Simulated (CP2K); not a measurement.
# UPBE/TZV2P-MOLOPT-PBE-GTH (core potential) run of SiH2OF (SMILES O[SiH]F)

What is the vertical ionisation energy of SiH2OF at UPBE/TZV2P-MOLOPT-PBE-GTH (core potential)? 

Program for the calculation: CP2K 2026.2.

1 further run of the same task is left out (set aside as unsound or not needed).

## 1. The structure to begin with

SiH2OF: 5 atoms, total charge 0, spin state doublet. As SMILES, `O[SiH]F`. The coordinates come from a PBE0-D4/def2-TZVP relaxation. This is one conformer, not always the lowest.

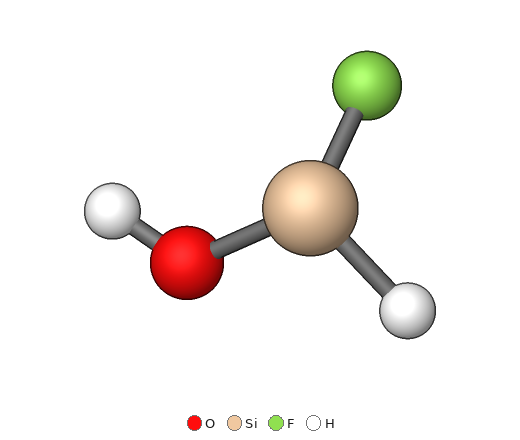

The structure, seen from a chosen angle (oxygen red, silicon light orange, fluorine green, hydrogen white).

## 2. A single-point energy at UPBE/TZV2P-MOLOPT-PBE-GTH (core potential)

File molecule.xyz:

```xyz
5

O     -0.615200    -0.884600    -0.276300
Si     0.283900     0.245700     0.493100
F      0.207000     1.646500    -0.283100
H     -1.564500    -0.765100    -0.338000
H      1.688800    -0.242600     0.404400
```

File run.inp:

```
&GLOBAL
   PROJECT run
   RUN_TYPE ENERGY
   PRINT_LEVEL MEDIUM
&END

&FORCE_EVAL
   METHOD QUICKSTEP
   &DFT
      BASIS_SET_FILE_NAME BASIS_MOLOPT_UZH
      POTENTIAL_FILE_NAME POTENTIAL_UZH
      CHARGE 0
      MULTIPLICITY 2
      UKS T
      &QS
         METHOD GPW
         EPS_DEFAULT 1.0E-10
      &END
      &MGRID
         CUTOFF 400
         REL_CUTOFF 50
         NGRIDS 4
      &END
      &POISSON
         PERIODIC NONE
         POISSON_SOLVER MULTIPOLE
      &END
      &SCF
         SCF_GUESS ATOMIC
         EPS_SCF 1.0E-05
         MAX_SCF 40
         &OT ON
            MINIMIZER DIIS
            PRECONDITIONER FULL_ALL
         &END
         &OUTER_SCF
            EPS_SCF 1.0E-05
            MAX_SCF 2
         &END
      &END
      &XC
         &XC_FUNCTIONAL PBE
         &END
      &END
      &PRINT
         &MOMENTS
            PERIODIC F
            REFERENCE COM
            MAX_MOMENT 1
         &END
         &MO_CUBES
            NLUMO 2
            NHOMO -1
            WRITE_CUBE F
         &END
         &HIRSHFELD OFF
         &END
      &END
   &END
   &SUBSYS
      &CELL
         ABC [angstrom] 10.3 9.5 7.8
         PERIODIC NONE
      &END
      &TOPOLOGY
         COORD_FILE_NAME molecule.xyz
         COORD_FILE_FORMAT XYZ
         &CENTER_COORDINATES
         &END
      &END
      &KIND O
         BASIS_SET TZV2P-MOLOPT-PBE-GTH-q6
         POTENTIAL GTH-PBE-q6
      &END
      &KIND Si
         BASIS_SET TZV2P-MOLOPT-PBE-GTH-q4
         POTENTIAL GTH-PBE-q4
      &END
      &KIND F
         BASIS_SET TZV2P-MOLOPT-PBE-GTH-q7
         POTENTIAL GTH-PBE-q7
      &END
      &KIND H
         BASIS_SET TZV2P-MOLOPT-PBE-GTH-q1
         POTENTIAL GTH-PBE-q1
      &END
   &END
&END
```

On the command line:

```sh
$ OMP_NUM_THREADS=1 cp2k.psmp -i run.inp -o run.out
```

Output:

```text
CP2K| version string:                                       CP2K version 2026.2
[...]
 GLOBAL| Method name                                                        CP2K
[...]
 GLOBAL| Run type                                                         ENERGY
[...]
 DFT| Spin unrestricted (spin-polarized) Kohn-Sham calculation               UKS
 DFT| Multiplicity                                                             2
[...]
 DFT| Charge                                                                   0
[...]
 FUNCTIONAL| PBE:
 QS| Method:                                                                 GPW
[...]
 QS| Density cutoff [a.u.]:                                                200.0
[...]
 QS| Relative density cutoff [a.u.]:                                        25.0
[...]
                             - Atoms:                                          5
[...]
                             - Spherical basis functions:                    115
[...]
 Number of electrons:                                                         10
[...]
     1 OT DIIS     0.15E+00    1.2     0.08965802       -43.1504059572 -4.32E+01
[...]
    24 OT DIIS     0.15E+00    1.3     0.00000667       -45.4267946072 -6.62E-08
  *** SCF run converged in    24 steps ***
[...]
  Overlap energy of the core charge distribution:               0.00000005344516
  Self energy of the core charge distribution:               -118.96595040376165
  Core Hamiltonian energy:                                     33.34191970098789
  Hartree energy:                                              50.32809406828624
  Exchange-correlation energy:                                -10.13085802611755
  Total energy:                                               -45.42679460715991
[...]
                     Mulliken Population Analysis
 #  Atom  Element  Kind  Atomic population (alpha,beta) Net charge  Spin moment
       1     O        1         3.199139     3.136062    -0.335201     0.063078
       2     Si       2         2.095629     1.283347     0.621024     0.812282
       3     F        3         3.685389     3.658454    -0.343843     0.026936
       4     H        4         0.432238     0.435117     0.132645    -0.002879
       5     H        4         0.587604     0.487020    -0.074624     0.100584
 # Total charge and spin       10.000000     9.000000     0.000000     1.000000
[...]
  Dipole moment [Debye]
    X= -0.1094207E+01 Y= -0.5893486E+00 Z=  0.5106025E+00  Total=      1.3436279
[...]
 WARNING : did not converge in ot_eigensolver
 number of iterations          299  exceeded maximum
 current gradient / target gradient   3.0390412817543248E-004  /    1.0000000000000001E-005
[...]
 WARNING : did not converge in ot_eigensolver
 number of iterations          299  exceeded maximum
 current gradient / target gradient   2.2915776131596230E-004  /    1.0000000000000001E-005
[...]
 HOMO - LUMO gap [eV] :    5.387397
 ENERGY| Total FORCE_EVAL ( QS ) energy [hartree]            -45.426794607159906
[...]
```

It took 37 s on 1 thread of Arm Neoverse V2, shared host; peak memory 0.79 GiB.

## 3. The singlet cation, same level

molecule.xyz is that of step 2.

File gas.inp:

```
&global
  project gas
  run_type ENERGY
  print_level MEDIUM
&end global

&force_eval
  method Quickstep
  &dft
    basis_set_file_name BASIS_MOLOPT_UZH
    potential_file_name POTENTIAL_UZH
    charge 1
    multiplicity 1
    &qs
      method GPW
      eps_default 1.0E-10
    &end qs
    &mgrid
      cutoff 400
      rel_cutoff 50
      ngrids 4
    &end mgrid
    &poisson
      periodic NONE
      poisson_solver MULTIPOLE
    &end poisson
    &scf
      scf_guess ATOMIC
      eps_scf 1.0E-06
      max_scf 150
      added_mos 10
      &diagonalization
        algorithm STANDARD
      &end diagonalization
      &mixing
        method BROYDEN_MIXING
        alpha 0.4
        nbuffer 4
      &end mixing
    &end scf
    &xc
      &xc_functional PBE
      &end xc_functional
    &end xc
    &print
      &moments
        periodic F
        reference COM
        max_moment 1
      &end moments
      &mo ON
        energies T
        occupation_numbers T
        ndigits 6
        &each
          qs_scf 0
        &end each
        add_last NUMERIC
      &end mo
      &hirshfeld OFF
      &end hirshfeld
    &end print
  &end dft
  &subsys
    &cell
      abc [angstrom] 10.3 9.5 7.8
      periodic NONE
    &end cell
    &topology
      coord_file_name molecule.xyz
      coord_file_format XYZ
      &center_coordinates
      &end center_coordinates
    &end topology
    &kind O
      basis_set TZV2P-MOLOPT-PBE-GTH-q6
      potential GTH-PBE-q6
    &end kind
    &kind Si
      basis_set TZV2P-MOLOPT-PBE-GTH-q4
      potential GTH-PBE-q4
    &end kind
    &kind F
      basis_set TZV2P-MOLOPT-PBE-GTH-q7
      potential GTH-PBE-q7
    &end kind
    &kind H
      basis_set TZV2P-MOLOPT-PBE-GTH-q1
      potential GTH-PBE-q1
    &end kind
  &end subsys
&end force_eval
```

On the command line:

```sh
$ OMP_NUM_THREADS=1 cp2k.psmp gas.inp > gas.out
```

Output:

```text
CP2K| version string:                                       CP2K version 2026.2
[...]
 GLOBAL| Method name                                                        CP2K
[...]
 GLOBAL| Run type                                                         ENERGY
[...]
 DFT| Spin restricted Kohn-Sham (RKS) calculation                            RKS
 DFT| Multiplicity                                                             1
[...]
 DFT| Charge                                                                   1
[...]
 FUNCTIONAL| PBE:
 QS| Method:                                                                 GPW
[...]
 QS| Density cutoff [a.u.]:                                                200.0
[...]
 QS| Relative density cutoff [a.u.]:                                        25.0
[...]
                             - Atoms:                                          5
[...]
                             - Spherical basis functions:                    115
[...]
 Number of electrons:                                                         18
[...]
     1 NoMix/Diag. 0.40E+00    0.8     0.74025165       -44.4131273755 -4.44E+01
[...]
    25 Broy./Diag. 0.40E+00    0.9     0.00000045       -45.1059450052 -1.29E-06
  *** SCF run converged in    25 steps ***
[...]
  Overlap energy of the core charge distribution:               0.00000005344516
  Self energy of the core charge distribution:               -118.96595040376165
  Core Hamiltonian energy:                                     32.83791291863194
  Hartree energy:                                              50.81421485410681
  Exchange-correlation energy:                                 -9.79212242762693
  Total energy:                                               -45.10594500520467
[...]
                     Mulliken Population Analysis
 #  Atom  Element  Kind  Atomic population                           Net charge
       1     O        1          6.168287                             -0.168287
       2     Si       2          2.886618                              1.113382
       3     F        3          7.215469                             -0.215469
       4     H        4          0.823765                              0.176235
       5     H        4          0.905861                              0.094139
 # Total charge                             18.000000                  1.000000
[...]
  Dipole moment [Debye]
    X= -0.4481880E+00 Y= -0.1407412E+01 Z=  0.2986097E+01  Total=      3.3314343
 ENERGY| Total FORCE_EVAL ( QS ) energy [hartree]            -45.105945005204667
[...]
```

Wall time 22 s (1 thread of Arm Neoverse V2, shared host); peak memory 0.91 GiB.

## 4. Results

At UPBE/TZV2P-MOLOPT-PBE-GTH (core potential):

| quantity | value |
| --- | --- |
| doublet SiH2OF: total energy | -45.42679 Eh |
| doublet SiH2OF: dipole moment | 1.34 D |
| doublet SiH2OF: HOMO energy (highest over α and β) | -5.11 eV |
| doublet SiH2OF: LUMO energy (lowest over α and β) | -3.02 eV |
| doublet SiH2OF: ⟨S²⟩ | 0.752 |
| singlet cation: total energy | -45.10595 Eh |
| singlet cation: HOMO energy | -15.48 eV |
| singlet cation: LUMO energy | -12.12 eV |
| singlet cation: HOMO–LUMO gap | 3.36 eV |
| vertical ionisation energy (to the singlet cation) | 8.731 eV |

In words: The vertical ionisation energy comes to 8.73 eV (842 kJ/mol).
